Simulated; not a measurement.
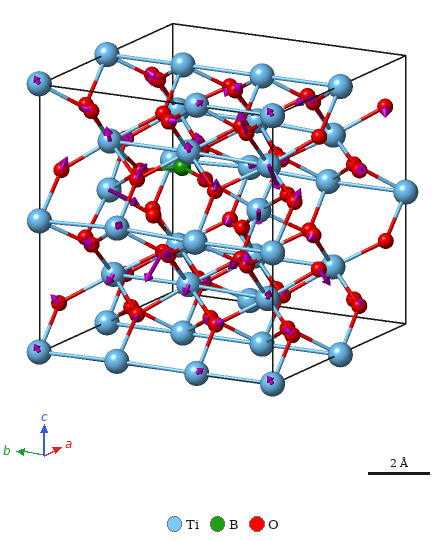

A relaxation of a defect cell of composition Ti₂₃BO₄₈ (cell charge −1). The starting structure is drawn; purple arrows show the displacements, 50 times their true length.

The picture is a ball-and-stick view of the cell of the calculation, reduced to other axes, seen from a free direction. Lengths and directions refer to the drawn axes.

Method: DFT, HSE06, PAW, plane waves. Settings: plane-wave cutoff 420 eV; k-point mesh 1 × 1 × 1; mesh shifted by (0.25, 0.25, 0.25); no spin polarisation; atoms relaxed in a fixed cell; force threshold 0.03 eV/Å; at most 80 steps.

> What did the optimiser do to the structure, and how much energy did it gain?

The atom that moves furthest is an O atom (0.028 Å along [−3 0 −2]). By element the largest moves are O 0.028 Å, Ti 0.025 Å, B 0.004 Å. The cell doesn't change. Some distances before and after: O–Ti 2.117 → 2.162 Å, Ti–Ti 3.157 → 3.182 Å, O–Ti 1.831 → 1.807 Å, O–Ti 1.774 → 1.753 Å. The energy falls by 42.5 meV per cell of the calculation in 7 geometry steps. The largest force component goes from 0.34 to 0.02 eV/Å. Cost: 33 s on 1 × NVIDIA GB200 with 8 threads of Arm Neoverse-V2, peak memory 3.1 GiB.

Limits of the set-up: the cell is charged, on a uniform background, and energies carry no finite-size correction.
